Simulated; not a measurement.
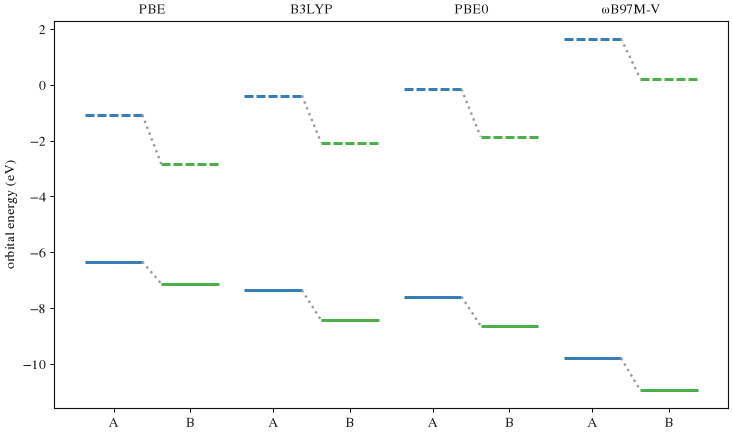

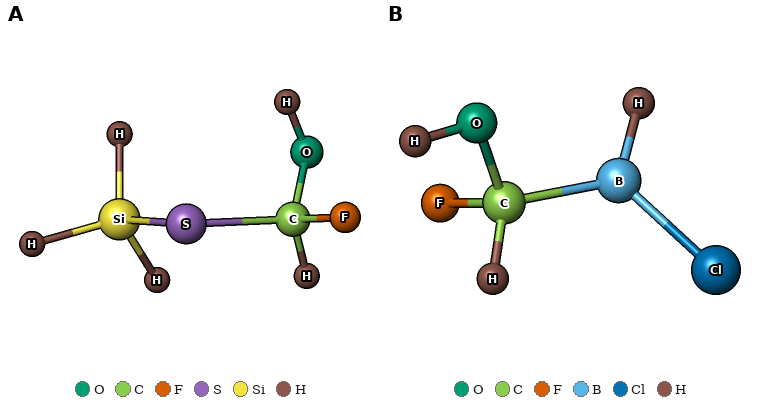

One change: A, CH₅FOSSi (SMILES O[C@@H](F)S[SiH3]), becomes B, CH₃BClFO (SMILES O[C@@H](F)BCl). SiH₃S (bound through S) on C is replaced by BHCl (bound through B). HOMO (solid) and LUMO (dashed) computed in def2-TZVPP at PBE0-D4/def2-TZVP geometries, both minima by their frequencies, gas phase. Empty levels above zero depend strongly on the basis.

### What does the change do to HOMO and LUMO?

PBE: the HOMO falls by 0.79 eV, the LUMO falls by 1.78 eV, and the separation goes from 5.26 to 4.28 eV. B3LYP: the HOMO falls by 1.07 eV, the LUMO falls by 1.69 eV, and the separation goes from 6.97 to 6.36 eV. PBE0: the HOMO falls by 1.04 eV, the LUMO falls by 1.70 eV, and the separation goes from 7.43 to 6.78 eV. ωB97M-V: the HOMO falls by 1.15 eV, the LUMO falls by 1.43 eV, and the separation goes from 11.44 to 11.16 eV.

### Do the functionals agree on the effect?

They agree on the direction for both levels; the HOMO shift lies between −1.15 and −0.79 eV and the LUMO shift between −1.78 and −1.43 eV, while the separations themselves differ by up to 6.9 eV between functionals.

Note: one conformer of each flexible molecule.
